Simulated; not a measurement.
# Run report: Al₃₂N₃₁C (charge +1), geometry relaxation (part 1 of 2)

- system: Al₃₂N₃₁C (defect cell, 64 atoms in the cell, total charge +1)
- method: DFT, PBEsol, PAW, plane waves

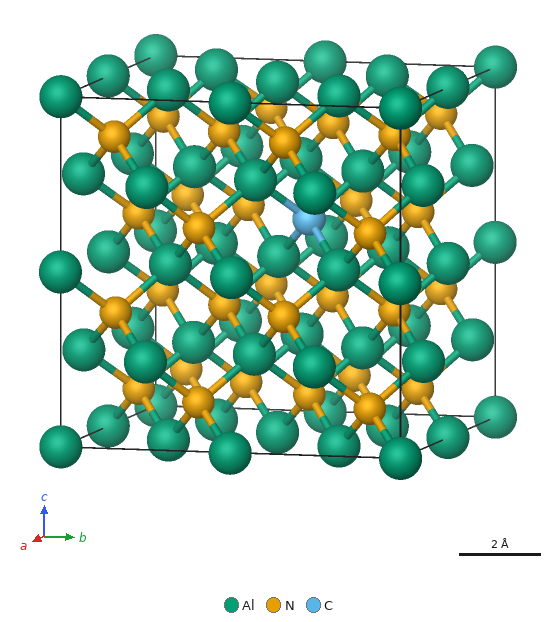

Figure 1. The input geometry (ball-and-stick view of the cell of the calculation, seen slightly off an axis).

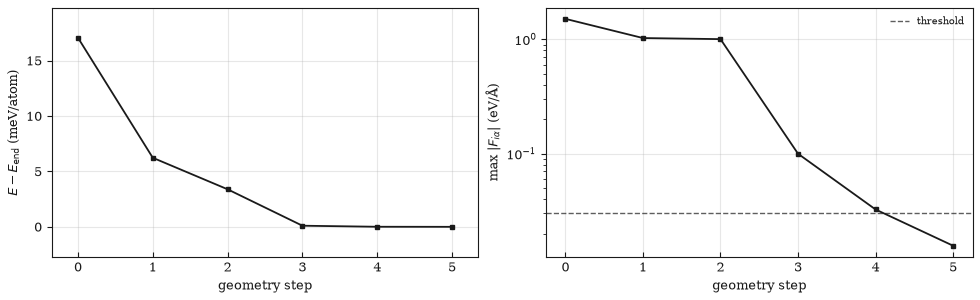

Figure 2. Progress of the relaxation, step by step (the first geometry is step 0 here and step 1 in the log).

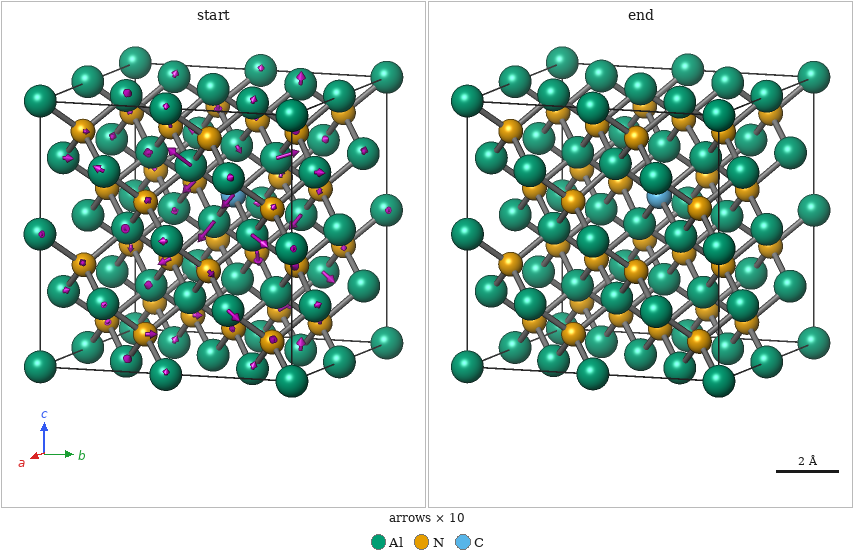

Figure 3. Before (left) and after (right) the relaxation, at one scale (ball-and-stick view of the cell of the calculation, seen slightly off an axis). The pink arrows give the displacements, magnified 10 times. The atom that moves furthest is Al24 (0.12 Å). By element the largest moves are Al 0.12 Å, N 0.07 Å, C 0.07 Å. The cell doesn't change. Distances before and after: Al24–C64 1.875 → 1.999 Å, Al32–C64 1.880 → 2.004 Å, Al30–N61 1.807 → 1.905 Å, Al16–C64 1.916 → 2.013 Å. Among the angles that change: N45–Al24–C64 111.0° → 105.9°, N54–Al16–C64 110.2° → 105.4°, N51–Al32–C64 109.4° → 105.1°. Over 5 geometry steps the energy falls by 17.1 meV per atom. The largest force component goes from 1.5 to 0.016 eV/Å. (Atoms are counted from 1 in the order of the input.)

The input and output of the run follow.

### Input
```yaml
crystal:
  lattice:
    - [8.755444, 0.000000, 0.000000]
    - [0.000000, 8.755444, 0.000000]
    - [0.000000, 0.000000, 8.755444]
  atoms:
    - { symbol: Al, position: [0.001403, 0.000752, 0.000226] }
    - { symbol: Al, position: [0.003989, 0.000258, 0.499930] }
    - { symbol: Al, position: [0.000102, 0.498939, 0.998296] }
    - { symbol: Al, position: [0.998587, 0.502536, 0.499708] }
    - { symbol: Al, position: [0.498904, 0.999754, 0.000788] }
    - { symbol: Al, position: [0.499337, 0.000748, 0.498182] }
    - { symbol: Al, position: [0.501298, 0.498879, 0.999335] }
    - { symbol: Al, position: [0.494022, 0.500173, 0.501054] }
    - { symbol: Al, position: [0.249112, 0.248539, 0.996742] }
    - { symbol: Al, position: [0.250462, 0.248408, 0.501218] }
    - { symbol: Al, position: [0.246895, 0.750721, 0.995488] }
    - { symbol: Al, position: [0.250103, 0.754239, 0.505262] }
    - { symbol: Al, position: [0.748585, 0.246681, 0.998107] }
    - { symbol: Al, position: [0.753154, 0.253628, 0.500619] }
    - { symbol: Al, position: [0.749488, 0.749078, 0.997635] }
    - { symbol: Al, position: [0.750701, 0.748559, 0.500482] }
    - { symbol: Al, position: [0.249157, 0.002503, 0.250463] }
    - { symbol: Al, position: [0.251804, 0.001549, 0.748892] }
    - { symbol: Al, position: [0.249200, 0.500622, 0.249991] }
    - { symbol: Al, position: [0.249625, 0.497537, 0.751670] }
    - { symbol: Al, position: [0.751050, 0.998333, 0.247713] }
    - { symbol: Al, position: [0.749564, 0.996786, 0.750174] }
    - { symbol: Al, position: [0.748268, 0.499667, 0.251443] }
    - { symbol: Al, position: [0.748833, 0.503356, 0.748842] }
    - { symbol: Al, position: [0.002338, 0.249852, 0.251046] }
    - { symbol: Al, position: [0.999378, 0.253131, 0.749105] }
    - { symbol: Al, position: [0.998794, 0.746007, 0.252535] }
    - { symbol: Al, position: [0.999178, 0.747537, 0.748877] }
    - { symbol: Al, position: [0.494608, 0.250029, 0.247436] }
    - { symbol: Al, position: [0.501703, 0.254487, 0.749894] }
    - { symbol: Al, position: [0.501625, 0.749451, 0.248980] }
    - { symbol: Al, position: [0.500251, 0.749486, 0.753567] }
    - { symbol: N, position: [0.125119, 0.124931, 0.123528] }
    - { symbol: N, position: [0.124932, 0.129033, 0.621126] }
    - { symbol: N, position: [0.131516, 0.621861, 0.122115] }
    - { symbol: N, position: [0.127137, 0.625701, 0.621499] }
    - { symbol: N, position: [0.627405, 0.125216, 0.126631] }
    - { symbol: N, position: [0.625853, 0.124783, 0.627026] }
    - { symbol: N, position: [0.626604, 0.627462, 0.126398] }
    - { symbol: N, position: [0.374945, 0.370854, 0.124093] }
    - { symbol: N, position: [0.372979, 0.377380, 0.629786] }
    - { symbol: N, position: [0.378501, 0.877566, 0.121927] }
    - { symbol: N, position: [0.372365, 0.876727, 0.626282] }
    - { symbol: N, position: [0.876262, 0.370749, 0.124909] }
    - { symbol: N, position: [0.879409, 0.373232, 0.622849] }
    - { symbol: N, position: [0.879365, 0.876105, 0.123493] }
    - { symbol: N, position: [0.876775, 0.875982, 0.623881] }
    - { symbol: N, position: [0.374011, 0.124906, 0.377488] }
    - { symbol: N, position: [0.373408, 0.127169, 0.874107] }
    - { symbol: N, position: [0.375411, 0.625501, 0.377711] }
    - { symbol: N, position: [0.374530, 0.627330, 0.872463] }
    - { symbol: N, position: [0.877038, 0.127485, 0.373269] }
    - { symbol: N, position: [0.876388, 0.122983, 0.875658] }
    - { symbol: N, position: [0.877199, 0.622614, 0.377366] }
    - { symbol: N, position: [0.878567, 0.626455, 0.875430] }
    - { symbol: N, position: [0.123811, 0.375013, 0.374390] }
    - { symbol: N, position: [0.127280, 0.375777, 0.878509] }
    - { symbol: N, position: [0.123421, 0.874513, 0.376875] }
    - { symbol: N, position: [0.125044, 0.874871, 0.877611] }
    - { symbol: N, position: [0.621810, 0.376333, 0.373864] }
    - { symbol: N, position: [0.620188, 0.374818, 0.868504] }
    - { symbol: N, position: [0.618921, 0.875950, 0.374224] }
    - { symbol: N, position: [0.623058, 0.877449, 0.875615] }
    - { symbol: C, position: [0.621698, 0.625378, 0.627246] }
  symmetry: { detect: false }
kpoints:
  mp_grid: { grid: [1, 1, 1], shift: [0.25, 0.25, 0.25] }
hamiltonian:
  xc: pbesol
total_charge: 1
scf:
  occupations: { method: fermi_dirac, width: 0.01 }
relax:
  f_tol: 0.03
  max_steps: 80
  escape_saddle: false
  adjacent_minimum: "off"
output:
  forces: true
  eigenvalues: true
  populations: true
  charged_corrections: { epsilon: 8.5 }
```

Command:
```bash
dft run in.yaml --threads 8 --pin off --max-ram 17100MiB --runs-dir r --events-out ev --progress --plain
```

### Log
```
Pseudopotentials: kind: paw
Functional definition: PBEsol
  exchange = pbesol_x
  correlation = pbesol_c
Crystal: 64 atoms, lattice volume = 671.173 Å³
Basis set: ecut = 420 eV, 13205 PW (Γ), exchange–correlation on 120×120×120 points (8 copies of the dense FFT grid, shifted against one another)
Bands: 191, of which v1, the nominal top of the filled ones, is band 127 counted from 1 (126 counted from 0)
Symmetry: 1 space group operations
k-points: 1
Non-local potential: Al, projectors of the file, l = 0: 2, l = 1: 2, l = 2: 1
Non-local potential: N, projectors of the file, l = 0: 2, l = 1: 2, l = 2: 1
Non-local potential: C, projectors of the file, l = 0: 2, l = 1: 2, l = 2: 1
PAW form: soft (Blöchl's): semilocal exchange-correlation on the pseudo side does not see the compensation charge
PAW frozen core: Al, regenerated for the run's functional, and the local potential with it (the file was generated under x = pbe(κ = 0.804, μ = 0.2195149727645171), c = pbe(β = 0.06672455060314922))
PAW frozen core: N, regenerated for the run's functional, and the local potential with it (the file was generated under x = pbe(κ = 0.804, μ = 0.2195149727645171), c = pbe(β = 0.06672455060314922))
PAW frozen core: C, regenerated for the run's functional, and the local potential with it (the file was generated under x = pbe(κ = 0.804, μ = 0.2195149727645171), c = pbe(β = 0.06672455060314922))
PAW one-centre angular grid: Al, 110 points (default); XC on 64 Gauss nodes
PAW one-centre angular grid: N, 110 points (default); XC on 64 Gauss nodes
PAW one-centre angular grid: C, 110 points (default); XC on 64 Gauss nodes
Initial density: superposition of atomic densities (neutral atoms scaled as one to the charged cell's electrons: chi_scale 0, normalization atom), corrected by the library's trained network
Initial wavefunctions: pseudopotential atomic-orbital guess
Functional: x = pbesol(κ = 0.804, μ = 0.12345679012345678), c = pbesol(β = 0.046)
SCF iter   1: F=—  HF=-28859.404268 eV  |F-HF|=—  |Δ(HF+E_count)|=         —  Δρ=2.00e-2  dr2=6.90e0  ethr=1.77e-3  ⟨swp⟩=6.0  Hψ=866  notcnv=0  defer=29
preconditioner: auto → Resta (q_TF=auto, 2.320 Å⁻¹)  ε∞=4.1  [insulator: Δε(μ)=0.093 eV  Ē_g=12.887 eV  σ=0.010 eV  W_gap=0.98  n_scr=146 (ndim 8)  ℏωp=22.8 eV  f_vac=0.000  D(μ)=3.83/eV (n_scr^D=18)  ε∞_Penn≈4.1]
SCF iter   2: F=—  HF=-28858.566131 eV  |F-HF|=—  |Δ(HF+E_count)|=   8.38e-1  Δρ=1.69e-2  dr2=2.17e0  ethr=1.77e-3  ⟨swp⟩=2.0  Hψ=317  notcnv=0  defer=50
SCF iter   3: F=—  HF=-28858.390300 eV  |F-HF|=—  |Δ(HF+E_count)|=   1.76e-1  Δρ=1.17e-2  dr2=1.05e0  ethr=8.56e-4  ⟨swp⟩=2.0  Hψ=221  notcnv=0  defer=59
SCF iter   4: F=—  HF=-28858.330501 eV  |F-HF|=—  |Δ(HF+E_count)|=   5.98e-2  Δρ=5.68e-3  dr2=5.22e-1  ethr=4.13e-4  ⟨swp⟩=2.0  Hψ=233  notcnv=0  defer=59
SCF iter   5: F=—  HF=-28858.296331 eV  |F-HF|=—  |Δ(HF+E_count)|=   3.42e-2  Δρ=1.42e-3  dr2=1.63e-2  ethr=2.05e-4  ⟨swp⟩=2.0  Hψ=221  notcnv=0  defer=59
SCF iter   6: F=—  HF=-28858.294057 eV  |F-HF|=—  |Δ(HF+E_count)|=   2.27e-3  Δρ=2.98e-3  dr2=5.07e-2  ethr=6.41e-6  ⟨swp⟩=2.0  Hψ=233  notcnv=0  defer=59
SCF iter   7: F=—  HF=-28858.291564 eV  |F-HF|=—  |Δ(HF+E_count)|=   2.49e-3  Δρ=1.10e-3  dr2=7.15e-3  ethr=6.41e-6  ⟨swp⟩=2.0  Hψ=133  notcnv=0  defer=59
SCF iter   8: F=—  HF=-28858.291121 eV  |F-HF|=—  |Δ(HF+E_count)|=   4.42e-4  Δρ=4.56e-4  dr2=1.80e-3  ethr=2.82e-6  ⟨swp⟩=1.0  Hψ=132  notcnv=0  defer=59
SCF iter   9: F=—  HF=-28858.291038 eV  |F-HF|=—  |Δ(HF+E_count)|=   8.31e-5  Δρ=1.42e-4  dr2=3.32e-4  ethr=7.08e-7  ⟨swp⟩=1.0  Hψ=132  notcnv=0  defer=59
SCF iter  10: F=—  HF=-28858.291006 eV  |F-HF|=—  |Δ(HF+E_count)|=   3.19e-5  Δρ=5.50e-5  dr2=2.61e-5  ethr=1.31e-7  ⟨swp⟩=2.0  Hψ=134  notcnv=0  defer=59
SCF iter  11: F=—  HF=-28858.291005 eV  |F-HF|=—  |Δ(HF+E_count)|=   9.99e-7  Δρ=7.10e-5  dr2=3.54e-5  ethr=8.86e-9  ⟨swp⟩=19.0  Hψ=1348  notcnv=0
SCF iter  12: F=-28858.291002 eV  HF=-28858.291004 eV  |F-HF|=1.43e-6  |Δ(HF+E_count)|=   1.50e-6  Δρ=1.37e-5  dr2=1.72e-6  ethr=8.86e-9  ⟨swp⟩=2.0  Hψ=422  notcnv=0
SCF 1 converged in 12 iterations: F = -28858.291002 eV  dr2 = 1.72e-6
  greatest PAW one-centre occupation: 0.790 electrons in one spin orbital (limit 2), on the N atom at site 60 (counted from 0), in its partial waves of l = 0
relax step   1: F+E_penalty+E_count = -28858.29100240 eV  Δ(F+E_penalty+E_count) = +0.000e0 eV  max|allowed force component| = 1.510e0 eV/Å  Δτ_max = 0.0000 Å  (12 SCF iters, dr2 threshold 2.25e-5 eV, accepted)
Initial density: handed on by an earlier stage of this run
Initial wavefunctions: those handed on with the density
iter 1 solved again at ethr=3.44e-4 eV; its pass at ethr=3.10e-3 eV (dr2=8.73e-1 eV) is discarded
SCF iter   1: F=—  HF=-28859.108939 eV  |F-HF|=—  |Δ(HF+E_count)|=         —  Δρ=7.53e-3  dr2=8.72e-1  ethr=3.44e-4  ⟨swp⟩=1.0  Hψ=549  notcnv=0  defer=59
preconditioner: auto → Kerker (q_TF=auto, 2.320 Å⁻¹)  [metal: Δε(μ)=0.007 eV  Ē_g=12.930 eV  σ=0.010 eV  W_gap=0.17  n_scr=146 (ndim 8)  ℏωp=22.8 eV  f_vac=0.000  D(μ)=96.98/eV (n_scr^D=1502)]
SCF iter   2: F=—  HF=-28859.026326 eV  |F-HF|=—  |Δ(HF+E_count)|=   8.26e-2  Δρ=6.23e-3  dr2=3.81e-1  ethr=3.43e-4  ⟨swp⟩=2.0  Hψ=229  notcnv=0  defer=59
preconditioner: auto → Resta (q_TF=auto, 2.320 Å⁻¹)  ε∞=4.1  [insulator: Δε(μ)=0.023 eV  Ē_g=12.928 eV  σ=0.010 eV  W_gap=0.51  n_scr=146 (ndim 8)  ℏωp=22.8 eV  f_vac=0.000  D(μ)=73.76/eV (n_scr^D=1020)  ε∞_Penn≈4.1]
SCF iter   3: F=—  HF=-28859.023730 eV  |F-HF|=—  |Δ(HF+E_count)|=   2.60e-3  Δρ=1.05e-2  dr2=6.29e-1  ethr=1.50e-4  ⟨swp⟩=2.0  Hψ=233  notcnv=0  defer=59
SCF iter   4: F=—  HF=-28858.989208 eV  |F-HF|=—  |Δ(HF+E_count)|=   3.45e-2  Δρ=2.78e-3  dr2=5.60e-2  ethr=1.50e-4  ⟨swp⟩=1.0  Hψ=220  notcnv=0  defer=59
SCF iter   5: F=—  HF=-28858.986478 eV  |F-HF|=—  |Δ(HF+E_count)|=   2.73e-3  Δρ=2.61e-3  dr2=4.17e-2  ethr=2.20e-5  ⟨swp⟩=2.0  Hψ=229  notcnv=0  defer=59
relax step   2: F+E_penalty+E_count = -28858.98421823 eV  Δ(F+E_penalty+E_count) = -6.932e-1 eV  max|allowed force component| = 1.026e0 eV/Å  Δτ_max = 0.0416 Å  (8 SCF iters, dr2 threshold 1.00e-4 eV, accepted)
preconditioner: auto → Resta (q_TF=auto, 2.320 Å⁻¹)  ε∞=4.1  [insulator: Δε(μ)=0.126 eV  Ē_g=12.926 eV  σ=0.010 eV  W_gap=1.00  n_scr=146 (ndim 8)  ℏωp=22.8 eV  f_vac=0.000  D(μ)=0.74/eV (n_scr^D=0)  ε∞_Penn≈4.1]
relax step   3: F+E_penalty+E_count = -28859.16638252 eV  Δ(F+E_penalty+E_count) = -1.822e-1 eV  max|allowed force component| = 1.003e0 eV/Å  Δτ_max = 0.2000 Å  (11 SCF iters, dr2 threshold 6.57e-5 eV, accepted)
preconditioner: auto → Resta (q_TF=auto, 2.320 Å⁻¹)  ε∞=4.1  [insulator: Δε(μ)=0.042 eV  Ē_g=12.917 eV  σ=0.010 eV  W_gap=0.78  n_scr=146 (ndim 8)  ℏωp=22.8 eV  f_vac=0.000  D(μ)=38.85/eV (n_scr^D=388)  ε∞_Penn≈4.1]
relax step   4: F+E_penalty+E_count = -28859.37670751 eV  Δ(F+E_penalty+E_count) = -2.103e-1 eV  max|allowed force component| = 9.974e-2 eV/Å  Δτ_max = 0.1554 Å  (11 SCF iters, dr2 threshold 1.00e-4 eV, accepted)
preconditioner: auto → Kerker (q_TF=auto, 2.320 Å⁻¹)  [metal: Δε(μ)=0.002 eV  Ē_g=12.918 eV  σ=0.010 eV  W_gap=0.06  n_scr=146 (ndim 8)  ℏωp=22.8 eV  f_vac=0.000  D(μ)=99.62/eV (n_scr^D=1574)]
SCF iter   5: F=—  HF=-28859.384298 eV  |F-HF|=—  |Δ(HF+E_count)|=   9.06e-5  Δρ=5.41e-5  dr2=3.84e-5  ethr=1.67e-7  ⟨swp⟩=2.0  Hψ=229  notcnv=0  defer=59
SCF iter   6: F=—  HF=-28859.382724 eV  |F-HF|=—  |Δ(HF+E_count)|=   1.57e-3  Δρ=4.44e-5  dr2=1.99e-5  ethr=1.51e-8  ⟨swp⟩=1.0  Hψ=132  notcnv=0  defer=59
SCF iter   7: F=—  HF=-28859.382725 eV  |F-HF|=—  |Δ(HF+E_count)|=   1.04e-6  Δρ=1.24e-4  dr2=8.89e-5  ethr=7.83e-9  ⟨swp⟩=2.0  Hψ=133  notcnv=0  defer=59  recentre
SCF iter   8: F=—  HF=-28859.382722 eV  |F-HF|=—  |Δ(HF+E_count)|=   3.01e-6  Δρ=1.32e-5  dr2=3.78e-6  ethr=7.83e-9  ⟨swp⟩=2.0  Hψ=133  notcnv=0  defer=59
SCF iter   9: F=—  HF=-28859.382722 eV  |F-HF|=—  |Δ(HF+E_count)|=   6.32e-7  Δρ=6.88e-6  dr2=6.23e-7  ethr=1.49e-9  ⟨swp⟩=2.0  Hψ=222  notcnv=0  defer=59
SCF iter  10: F=—  HF=-28859.382722 eV  |F-HF|=—  |Δ(HF+E_count)|=   5.94e-8  Δρ=2.98e-6  dr2=1.08e-7  ethr=2.45e-10  ⟨swp⟩=1.0  Hψ=132  notcnv=0  defer=59
SCF iter  11: F=-28859.382722 eV  HF=-28859.382722 eV  |F-HF|=2.63e-8  |Δ(HF+E_count)|=   9.21e-9  Δρ=1.96e-6  dr2=3.33e-8  ethr=3.94e-11  ⟨swp⟩=12.0  Hψ=910  notcnv=0
SCF 5 converged in 11 iterations: F = -28859.382722 eV  dr2 = 3.33e-8
  greatest PAW one-centre occupation: 0.788 electrons in one spin orbital (limit 2), on the N atom at site 50 (counted from 0), in its partial waves of l = 0
relax step   5: F+E_penalty+E_count = -28859.38272151 eV  Δ(F+E_penalty+E_count) = -6.014e-3 eV  max|allowed force component| = 3.246e-2 eV/Å  Δτ_max = 0.0081 Å  (11 SCF iters, accepted)
```

A run of the PBEsol relaxation behind this (64 atoms in its input) needed 4.3 s on one NVIDIA GB200 GPU, with 8 threads of Arm Neoverse V2. The host was shared with other jobs. The program was a development build.
